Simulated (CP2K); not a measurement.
# Carbon suboxide: C 1s absorption

The C K edge of one free molecule of carbon suboxide (C₃O₂), computed by linear-response time-dependent DFT in CP2K (PBE with 45 % exact exchange, aug-cc-pVTZ basis) at a relaxed geometry; the core level is corrected by the GW2X method. Each line is drawn as a Gaussian of 0.4 eV full width. Dashed lines mark the ionisation thresholds.

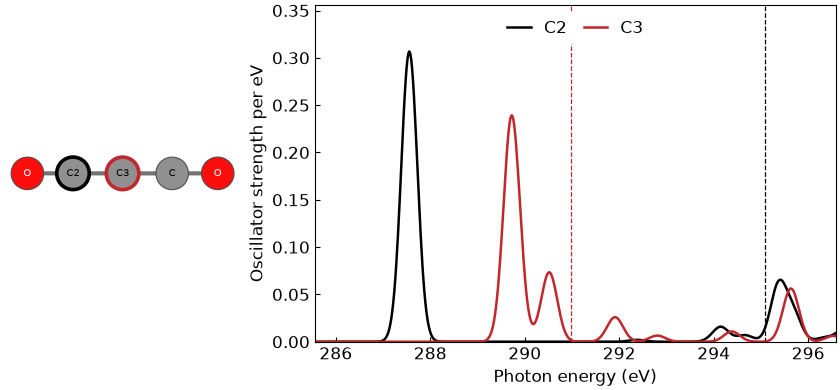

The first maxima lie at 287.6 eV for C2 (bonded to C and O) and 289.7 eV for C3 (bonded to two C). The level of C2 is the deepest: its ionisation energy, 295.1 eV, exceeds that of C3 by 4.1 eV. C2 stands for two atoms with the same bonds; the curves are for one atom. Against measured spectra such C 1s lines come out up to 2.5 eV too high, by how much varies from molecule to molecule. Vibrations aren't included. Past the threshold the finite basis replaces the continuum by separate lines, which shouldn't be read one by one.

Run time: 33 s on 2 threads of Arm Neoverse V2, shared host (CP2K, core-level spectrum, PBEh(45%), all-electron, C3O2, 5 atoms, basis aug-cc-pVTZ).
